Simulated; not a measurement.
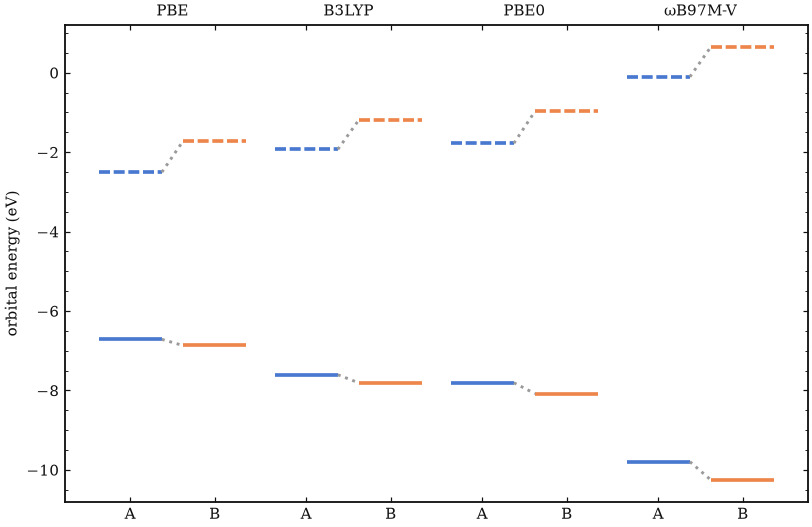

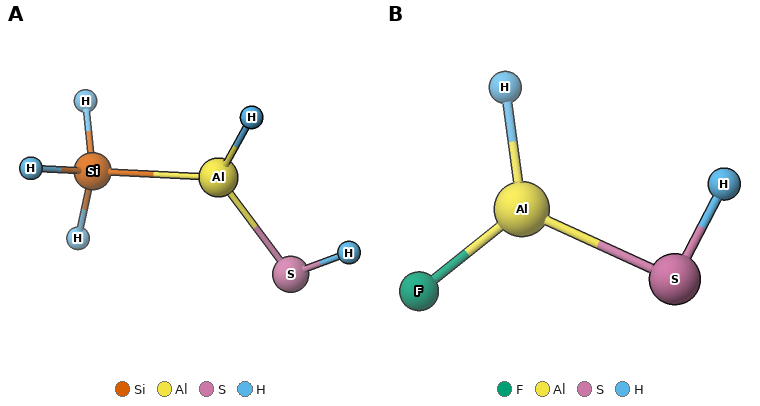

One change: A, AlSiH₅S (SMILES [SiH3][AlH][SH]), becomes B, AlH₂SF (SMILES [F][AlH][SH]). SiH₃ on Al is replaced by F. HOMO (solid) and LUMO (dashed) computed in def2-TZVPP at PBE0-D4/def2-TZVP geometries, both minima by their frequencies, gas phase. Empty levels above zero depend strongly on the basis.

What does the change do to HOMO and LUMO?

Answer. PBE: the HOMO falls by 0.15 eV, the LUMO rises by 0.78 eV, and the separation goes from 4.21 to 5.15 eV. B3LYP: the HOMO falls by 0.21 eV, the LUMO rises by 0.75 eV, and the separation goes from 5.68 to 6.63 eV. PBE0: the HOMO falls by 0.27 eV, the LUMO rises by 0.81 eV, and the separation goes from 6.03 to 7.11 eV. ωB97M-V: the HOMO falls by 0.46 eV, the LUMO rises by 0.76 eV, and the separation goes from 9.69 to 10.92 eV.

Do the functionals agree on the effect?

Answer. They agree on the direction for both levels; the HOMO shift lies between −0.46 and −0.15 eV and the LUMO shift between 0.75 and 0.81 eV, while the separations themselves differ by up to 5.8 eV between functionals.
